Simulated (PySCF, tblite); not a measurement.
# C5H8FN, a cluster of ions as drawn: infrared bands, NMR shifts, interaction energy, spin-spin couplings, core binding energies and electronic excitations, part 3 of 4

tblite 0.8.0 and PySCF 2.14.0. Atoms count from 0, parts from 1. The steps go on from the part before.

### 7 Core holes by ΔSCF: SCAN, X2C

What the job is given:

```
{"job": {"kind": "xps", "holes": 3}, "charge": 0, "multiplicity": 1, "parts": [{"atoms": "0-9", "charge": -1, "multiplicity": 1}, {"atoms": "10-14", "charge": 1, "multiplicity": 1}]}
F      2.253530    -0.098678    -0.861672
C      1.021393    -0.158429    -0.325502
C      0.417583    -1.238449     0.186171
C     -0.896128    -0.825271     0.629536
C     -1.072821     0.480941     0.379869
C      0.142177     1.038982    -0.277414
H      0.816957    -2.231618     0.268262
H     -1.601495    -1.494816     1.088065
H     -1.944289     1.070640     0.595555
H      0.586823     1.865489     0.278133
N      0.058008     1.750912    -3.310155
H      1.034382     1.511288    -3.439542
H     -0.494254     1.048731    -3.787804
H     -0.064063     1.409449    -1.293010
H     -0.104920     2.638947    -3.769177
```

Method: delta-SCF UKS SCAN, pcX-2 on the ionised atom, pcseg-1 elsewhere, spin-free X2C.

The log of the run:

```text
ground state, core basis on atom 1 (C), 169 functions
  cycle   1  E = -349.78045285  |g| = 6.72e-01
  cycle   2  E = -349.66261504  |g| = 9.56e-01
  cycle   3  E = -349.87273180  |g| = 2.00e-01
  cycle   4  E = -349.88296142  |g| = 6.06e-02
  cycle   5  E = -349.88380904  |g| = 1.85e-02
  cycle   6  E = -349.88387614  |g| = 7.53e-03
  cycle   7  E = -349.88388727  |g| = 2.38e-03
  cycle   8  E = -349.88388653  |g| = 1.07e-03
  cycle   9  E = -349.88388823  |g| = 1.76e-04
  E(ground) = -349.89330154 Eh
hole in C 1s of atom 1
  cycle   1  E = -338.57187723  |g| = 1.52e+00
  cycle   2  E = -334.30652312  |g| = 2.94e+00
  cycle   3  E = -338.50931347  |g| = 1.20e+00
  cycle   4  E = -339.06296607  |g| = 4.97e-01
  cycle   5  E = -339.12413391  |g| = 2.76e-01
  cycle   6  E = -339.15130107  |g| = 1.14e-01
  cycle   7  E = -339.15740303  |g| = 3.10e-02
  cycle   8  E = -339.15788315  |g| = 1.66e-02
  cycle   9  E = -339.15809324  |g| = 7.11e-03
  cycle  10  E = -339.15817397  |g| = 6.05e-03
  cycle  11  E = -339.15827676  |g| = 3.89e-03
  cycle  12  E = -339.15833986  |g| = 2.22e-03
  cycle  13  E = -339.15835155  |g| = 1.23e-03
  cycle  14  E = -339.15835319  |g| = 6.37e-04
  cycle  15  E = -339.15835458  |g| = 3.68e-04
  E(ion) = -339.16824231 Eh   <S^2> = 0.8343   hole on atom = 1.000   binding energy = 291.844 eV
ground state, core basis on atom 4 (C), 169 functions
  cycle   1  E = -349.88005450  |g| = 5.80e-02
  cycle   2  E = -349.87988868  |g| = 3.15e-02
  cycle   3  E = -349.87968680  |g| = 4.16e-02
  cycle   4  E = -349.88013141  |g| = 5.10e-03
  cycle   5  E = -349.88014048  |g| = 1.02e-03
  cycle   6  E = -349.88014039  |g| = 3.15e-04
  E(ground) = -349.88901897 Eh
hole in C 1s of atom 4
  cycle   1  E = -338.65194083  |g| = 1.52e+00
  cycle   2  E = -337.54342250  |g| = 2.05e+00
  cycle   3  E = -339.09777900  |g| = 5.23e-01
  cycle   4  E = -339.14974396  |g| = 4.13e-01
  cycle   5  E = -339.23488110  |g| = 1.07e-01
  cycle   6  E = -339.23943326  |g| = 4.28e-02
  cycle   7  E = -339.24041376  |g| = 9.00e-03
  cycle   8  E = -339.24047275  |g| = 4.33e-03
  cycle   9  E = -339.24048893  |g| = 2.94e-03
  cycle  10  E = -339.24049939  |g| = 1.79e-03
  cycle  11  E = -339.24050432  |g| = 1.00e-03
  cycle  12  E = -339.24050518  |g| = 4.18e-04
  E(ion) = -339.24909200 Eh   <S^2> = 0.7868   hole on atom = 1.000   binding energy = 289.527 eV
ground state, core basis on atom 5 (C), 169 functions
  cycle   1  E = -349.87822187  |g| = 5.96e-02
  cycle   2  E = -349.87793082  |g| = 3.95e-02
  cycle   3  E = -349.87788870  |g| = 4.07e-02
  cycle   4  E = -349.87832893  |g| = 9.05e-03
  cycle   5  E = -349.87834913  |g| = 4.53e-04
  cycle   6  E = -349.87835103  |g| = 2.27e-04
  E(ground) = -349.88715422 Eh
hole in C 1s of atom 5
  cycle   1  E = -338.64311389  |g| = 1.51e+00
  cycle   2  E = -337.69496024  |g| = 2.00e+00
  cycle   3  E = -339.07472499  |g| = 5.20e-01
  cycle   4  E = -339.12163148  |g| = 3.98e-01
  cycle   5  E = -339.20298736  |g| = 9.21e-02
  cycle   6  E = -339.20577227  |g| = 4.84e-02
  cycle   7  E = -339.20665810  |g| = 1.12e-02
  cycle   8  E = -339.20669565  |g| = 7.29e-03
  cycle   9  E = -339.20672142  |g| = 2.94e-03
  cycle  10  E = -339.20672691  |g| = 1.60e-03
  cycle  11  E = -339.20672977  |g| = 9.45e-04
  cycle  12  E = -339.20673165  |g| = 5.51e-04
  cycle  13  E = -339.20673227  |g| = 3.41e-04
  E(ion) = -339.21544909 Eh   <S^2> = 0.7673   hole on atom = 1.000   binding energy = 290.392 eV

== part 1 alone, relaxed ==
ground state, core basis on atom 1 (C), 135 functions
  cycle   1  E = -292.62255581  |g| = 7.30e-01
  cycle   2  E = -292.49512500  |g| = 1.02e+00
  cycle   3  E = -292.76318181  |g| = 1.23e-01
  cycle   4  E = -292.76588173  |g| = 6.27e-02
  cycle   5  E = -292.76687231  |g| = 1.08e-02
  cycle   6  E = -292.76688874  |g| = 8.33e-03
  cycle   7  E = -292.76690019  |g| = 9.17e-04
  cycle   8  E = -292.76690103  |g| = 1.11e-04
  E(ground) = -292.77221186 Eh
hole in C 1s of atom 1
  cycle   1  E = -281.68348682  |g| = 1.52e+00
  cycle   2  E = -278.86171308  |g| = 2.64e+00
  cycle   3  E = -281.66310180  |g| = 1.17e+00
  cycle   4  E = -282.19133284  |g| = 4.60e-01
  cycle   5  E = -282.25357030  |g| = 1.75e-01
  cycle   6  E = -282.26286585  |g| = 5.43e-02
  cycle   7  E = -282.26424328  |g| = 1.87e-02
  cycle   8  E = -282.26439996  |g| = 9.21e-03
  cycle   9  E = -282.26445029  |g| = 2.15e-03
  cycle  10  E = -282.26445628  |g| = 7.98e-04
  cycle  11  E = -282.26445676  |g| = 3.13e-04
  E(ion) = -282.26999374 Eh   <S^2> = 0.7761   hole on atom = 1.000   binding energy = 285.780 eV
ground state, core basis on atom 4 (C), 135 functions
  cycle   1  E = -292.76309141  |g| = 5.81e-02
  cycle   2  E = -292.76296978  |g| = 3.00e-02
  cycle   3  E = -292.76291235  |g| = 3.35e-02
  cycle   4  E = -292.76316577  |g| = 4.33e-03
  cycle   5  E = -292.76317287  |g| = 8.32e-04
  cycle   6  E = -292.76317321  |g| = 2.54e-04
  E(ground) = -292.76867139 Eh
hole in C 1s of atom 4
  cycle   1  E = -281.74957545  |g| = 1.52e+00
  cycle   2  E = -280.79983237  |g| = 1.99e+00
  cycle   3  E = -282.18753174  |g| = 5.32e-01
  cycle   4  E = -282.25086959  |g| = 3.82e-01
  cycle   5  E = -282.33213558  |g| = 6.83e-02
  cycle   6  E = -282.33386584  |g| = 2.76e-02
  cycle   7  E = -282.33411360  |g| = 1.09e-02
  cycle   8  E = -282.33415803  |g| = 4.71e-03
  cycle   9  E = -282.33416870  |g| = 1.90e-03
  cycle  10  E = -282.33417046  |g| = 1.57e-03
  cycle  11  E = -282.33417261  |g| = 5.48e-04
  cycle  12  E = -282.33417287  |g| = 2.11e-04
  E(ion) = -282.33933650 Eh   <S^2> = 0.7725   hole on atom = 1.000   binding energy = 283.797 eV
ground state, core basis on atom 5 (C), 135 functions
  cycle   1  E = -292.76334107  |g| = 6.19e-02
  cycle   2  E = -292.76300375  |g| = 4.53e-02
  cycle   3  E = -292.76327916  |g| = 3.09e-02
  cycle   4  E = -292.76351560  |g| = 8.15e-03
  cycle   5  E = -292.76353504  |g| = 3.83e-04
  E(ground) = -292.76910524 Eh
hole in C 1s of atom 5
  cycle   1  E = -281.75045128  |g| = 1.52e+00
  cycle   2  E = -280.82723316  |g| = 1.98e+00
  cycle   3  E = -282.18653264  |g| = 5.37e-01
  cycle   4  E = -282.25010379  |g| = 3.82e-01
  cycle   5  E = -282.33025251  |g| = 7.13e-02
  cycle   6  E = -282.33182587  |g| = 3.72e-02
  cycle   7  E = -282.33229980  |g| = 1.06e-02
  cycle   8  E = -282.33234051  |g| = 5.08e-03
  cycle   9  E = -282.33235501  |g| = 1.92e-03
  cycle  10  E = -282.33235701  |g| = 1.73e-03
  cycle  11  E = -282.33235892  |g| = 4.64e-04
  E(ion) = -282.33750913 Eh   <S^2> = 0.7705   hole on atom = 1.000   binding energy = 283.858 eV
```

Wall time 81 s (1 thread of Arm Neoverse N1, shared host); peak memory 0.65 GiB.

Binding energies by hole, beside the orbital energy of the ground state; the difference holds orbital relaxation and, for a density functional, its self-interaction error:

```tsv
hole	stands for	ΔSCF (eV)	−ε (eV)	⟨S²⟩
C1s on C1	C1	291.84	275.4	0.834
C1s on C4	C4	289.53	273.2	0.787
C1s on C5	C5	290.39	273.4	0.767
```

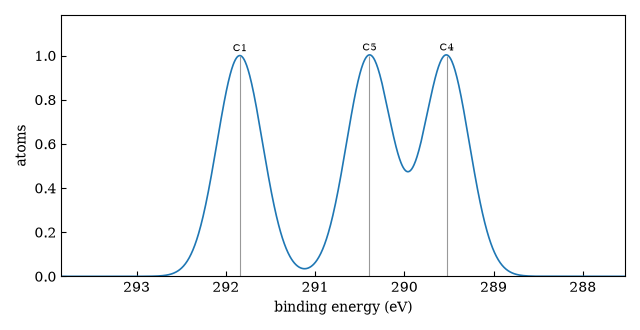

The C1s photoelectron lines, weighted by the number of atoms. Only 3 of the 5 C atoms are covered by sound results. Lines are broadened to a width of 0.60 eV (Gaussian).

### 8 Counterpoise and decomposition: TPSS-D3(BJ)/def2-SVPD

Same as in step 7 but for these lines:

```diff
@@ -1,2 +1,2 @@
-{"job": {"kind": "xps", "holes": 3}, "charge": 0, "multiplicity": 1, "parts": [{"atoms": "0-9", "charge": -1, "multiplicity": 1}, {"atoms": "10-14", "charge": 1, "multiplicity": 1}]}
+{"job": {"kind": "inter", "xc": "TPSS", "basis": "def2-SVPD", "disp": "d3bj"}, "charge": 0, "multiplicity": 1, "parts": [{"atoms": "0-9", "charge": -1, "multiplicity": 1}, {"atoms": "10-14", "charge": 1, "multiplicity": 1}]}
 F      2.253530    -0.098678    -0.861672
```

With the program's defaults for keys left out, this is: TPSS-D3(BJ)/def2-SVPD interaction energy, counterpoise and uncorrected, gas phase.

The log of the run:

```text
part 1, own basis, geometry of the cluster
coarse grid: 41088 points
cycle   1  E = -292.4351644966  dE =  7.959e-01  |g| = 7.081e-01  |ddm| = 5.816e+00
cycle   2  E = -292.1533643660  dE =  2.818e-01  |g| = 1.224e+00  |ddm| = 1.070e+01
cycle   3  E = -292.5739608264  dE = -4.206e-01  |g| = 1.616e-01  |ddm| = 9.517e+00
cycle   4  E = -292.5781310839  dE = -4.170e-03  |g| = 9.306e-02  |ddm| = 4.826e-01
cycle   5  E = -292.5801693435  dE = -2.038e-03  |g| = 2.522e-02  |ddm| = 2.559e-01
cycle   6  E = -292.5803070024  dE = -1.377e-04  |g| = 1.217e-02  |ddm| = 7.696e-02
cycle   7  E = -292.5803431939  dE = -3.619e-05  |g| = 2.923e-03  |ddm| = 2.565e-02
cycle   8  E = -292.5803454376  dE = -2.244e-06  |g| = 7.875e-04  |ddm| = 7.810e-03
final grid: 89136 points
cycle   9  E = -292.5803899692  dE =  4.905e-07  |g| = 1.614e-03  |ddm| = 1.553e-02
cycle  10  E = -292.5803864832  dE =  3.486e-06  |g| = 3.825e-03  |ddm| = 1.296e-02
cycle  11  E = -292.5803906776  dE = -4.194e-06  |g| = 3.181e-04  |ddm| = 9.131e-03
cycle  12  E = -292.5803907033  dE = -2.569e-08  |g| = 4.127e-05  |ddm| = 6.152e-04
cycle  13  E = -292.5803907037  dE = -4.173e-10  |g| = 2.052e-05  |ddm| = 1.691e-04
converged SCF energy = -292.5803907037

part 2, own basis, geometry of the cluster
coarse grid: 15008 points
cycle   1  E = -56.6655505205  dE =  2.073e-01  |g| = 2.611e-01  |ddm| = 1.951e+00
cycle   2  E = -56.2733576719  dE =  3.922e-01  |g| = 1.006e+00  |ddm| = 1.212e+00
cycle   3  E = -56.7022116267  dE = -4.289e-01  |g| = 2.533e-02  |ddm| = 9.146e-01
cycle   4  E = -56.7023260007  dE = -1.144e-04  |g| = 1.447e-02  |ddm| = 3.317e-02
cycle   5  E = -56.7024087824  dE = -8.278e-05  |g| = 2.771e-03  |ddm| = 1.389e-02
cycle   6  E = -56.7024114366  dE = -2.654e-06  |g| = 3.538e-04  |ddm| = 3.093e-03
final grid: 32480 points
cycle   7  E = -56.7024189873  dE =  7.100e-07  |g| = 1.451e-03  |ddm| = 2.039e-03
cycle   8  E = -56.7024083957  dE =  1.059e-05  |g| = 5.789e-03  |ddm| = 6.312e-03
cycle   9  E = -56.7024197602  dE = -1.136e-05  |g| = 1.882e-04  |ddm| = 4.771e-03
cycle  10  E = -56.7024197786  dE = -1.840e-08  |g| = 4.786e-06  |ddm| = 2.329e-04
cycle  11  E = -56.7024197786  dE = -9.351e-12  |g| = 4.126e-07  |ddm| = 4.940e-06
converged SCF energy = -56.7024197786

part 1, own basis, relaxed alone
coarse grid: 41088 points
cycle   1  E = -292.4570186929  dE =  8.327e-01  |g| = 7.335e-01  |ddm| = 7.037e+00
cycle   2  E = -292.1765668939  dE =  2.805e-01  |g| = 1.261e+00  |ddm| = 3.607e+00
cycle   3  E = -292.6054368154  dE = -4.289e-01  |g| = 1.286e-01  |ddm| = 2.434e+00
cycle   4  E = -292.6073511974  dE = -1.914e-03  |g| = 9.002e-02  |ddm| = 4.276e-01
cycle   5  E = -292.6092897715  dE = -1.939e-03  |g| = 1.388e-02  |ddm| = 2.265e-01
cycle   6  E = -292.6093253402  dE = -3.557e-05  |g| = 8.319e-03  |ddm| = 4.995e-02
cycle   7  E = -292.6093414877  dE = -1.615e-05  |g| = 8.559e-04  |ddm| = 1.445e-02
cycle   8  E = -292.6093415549  dE = -6.715e-08  |g| = 6.471e-04  |ddm| = 2.002e-03
final grid: 89136 points
cycle   9  E = -292.6094375606  dE =  2.101e-07  |g| = 1.345e-03  |ddm| = 2.270e-02
cycle  10  E = -292.6094364496  dE =  1.111e-06  |g| = 2.605e-03  |ddm| = 5.629e-03
cycle  11  E = -292.6094379726  dE = -1.523e-06  |g| = 1.560e-04  |ddm| = 3.734e-03
cycle  12  E = -292.6094379777  dE = -5.129e-09  |g| = 1.076e-05  |ddm| = 2.209e-04
cycle  13  E = -292.6094379777  dE = -9.607e-12  |g| = 9.513e-06  |ddm| = 5.578e-05
converged SCF energy = -292.6094379777

part 2, own basis, relaxed alone
coarse grid: 15008 points
cycle   1  E = -56.8617805017  dE =  2.004e-01  |g| = 1.190e-01  |ddm| = 2.140e+00
cycle   2  E = -56.8650469246  dE = -3.266e-03  |g| = 5.578e-02  |ddm| = 2.401e-01
cycle   3  E = -56.8653039630  dE = -2.570e-04  |g| = 4.080e-02  |ddm| = 5.897e-02
cycle   4  E = -56.8656521966  dE = -3.482e-04  |g| = 8.028e-04  |ddm| = 2.869e-02
cycle   5  E = -56.8656523399  dE = -1.433e-07  |g| = 3.686e-06  |ddm| = 5.712e-04
final grid: 32480 points
cycle   6  E = -56.8656609547  dE = -3.387e-09  |g| = 1.231e-04  |ddm| = 1.093e-03
cycle   7  E = -56.8656609513  dE =  3.350e-09  |g| = 1.769e-04  |ddm| = 1.859e-04
cycle   8  E = -56.8656609577  dE = -6.420e-09  |g| = 1.286e-06  |ddm| = 1.103e-04
cycle   9  E = -56.8656609577  dE = -1.279e-13  |g| = 2.798e-07  |ddm| = 1.159e-06
converged SCF energy = -56.8656609577

cluster
final grid: 121616 points
cycle   1  E = -349.5466027464  dE = -2.054e-01  |g| = 7.115e-01  |ddm| = 5.200e+00
cycle   2  E = -349.0633474638  dE =  4.833e-01  |g| = 1.444e+00  |ddm| = 6.212e+00
cycle   3  E = -349.6990878132  dE = -6.357e-01  |g| = 2.067e-01  |ddm| = 4.024e+00
cycle   4  E = -349.7049474984  dE = -5.860e-03  |g| = 1.444e-01  |ddm| = 6.063e-01
cycle   5  E = -349.7101474190  dE = -5.200e-03  |g| = 3.039e-02  |ddm| = 2.761e-01
cycle   6  E = -349.7103577171  dE = -2.103e-04  |g| = 6.112e-03  |ddm| = 6.200e-02
cycle   7  E = -349.7103648066  dE = -7.090e-06  |g| = 2.197e-03  |ddm| = 1.340e-02
cycle   8  E = -349.7103657355  dE = -9.288e-07  |g| = 7.547e-04  |ddm| = 4.936e-03
cycle   9  E = -349.7103658407  dE = -1.052e-07  |g| = 4.519e-04  |ddm| = 1.944e-03
cycle  10  E = -349.7103658947  dE = -5.401e-08  |g| = 6.454e-05  |ddm| = 8.508e-04
cycle  11  E = -349.7103658954  dE = -7.460e-10  |g| = 2.936e-05  |ddm| = 1.257e-04
converged SCF energy = -349.7103658954

part 1 in the basis of the cluster
final grid: 121616 points
cycle   1  E = -292.5827141229  dE = -2.328e-03  |g| = 5.228e-03  |ddm| = 3.291e+00
cycle   2  E = -292.5827140292  dE =  9.370e-08  |g| = 6.498e-03  |ddm| = 1.230e-01
cycle   3  E = -292.5827244647  dE = -1.044e-05  |g| = 2.501e-03  |ddm| = 3.367e-02
cycle   4  E = -292.5827256800  dE = -1.215e-06  |g| = 1.404e-03  |ddm| = 9.076e-03
cycle   5  E = -292.5827262282  dE = -5.483e-07  |g| = 3.779e-04  |ddm| = 4.044e-03
cycle   6  E = -292.5827262579  dE = -2.967e-08  |g| = 1.383e-04  |ddm| = 1.005e-03
cycle   7  E = -292.5827262622  dE = -4.265e-09  |g| = 1.673e-05  |ddm| = 3.198e-04
cycle   8  E = -292.5827262622  dE = -3.092e-11  |g| = 1.200e-05  |ddm| = 7.610e-05
converged SCF energy = -292.5827262622

part 2 in the basis of the cluster
final grid: 121616 points
cycle   1  E = -56.7029766550  dE = -5.934e-04  |g| = 1.118e-03  |ddm| = 1.271e+00
cycle   2  E = -56.7029751327  dE =  1.522e-06  |g| = 2.331e-03  |ddm| = 1.436e-02
cycle   3  E = -56.7029768057  dE = -1.673e-06  |g| = 8.313e-04  |ddm| = 2.936e-03
cycle   4  E = -56.7029770084  dE = -2.027e-07  |g| = 1.344e-04  |ddm| = 8.119e-04
cycle   5  E = -56.7029770162  dE = -7.873e-09  |g| = 5.793e-06  |ddm| = 1.805e-04
cycle   6  E = -56.7029770162  dE = -1.209e-11  |g| = 3.993e-06  |ddm| = 1.491e-05
converged SCF energy = -56.7029770162

Interaction energy (kcal/mol)
  counterpoise     -267.927
  uncorrected      -269.768
  dispersion part    -1.447
  deformation       120.445
  binding          -147.482

Decomposition of the uncorrected value (kcal/mol)
  electrostatic    -132.735
  Pauli              96.095
  orbital          -231.681
  dispersion         -1.447

Charge of each part in the cluster: -0.486 0.486
```

It took 2.7 min on 1 thread of Arm Neoverse N1, shared host; peak memory 0.72 GiB.

Counterpoise interaction energy: -267.9 kcal/mol.

At this geometry H13 has moved to C5 of another part (1.10 Å), so this energy is mostly that of cutting a chemical bond between strained fragments, not an intermolecular interaction.

[end of part 3 of 4]
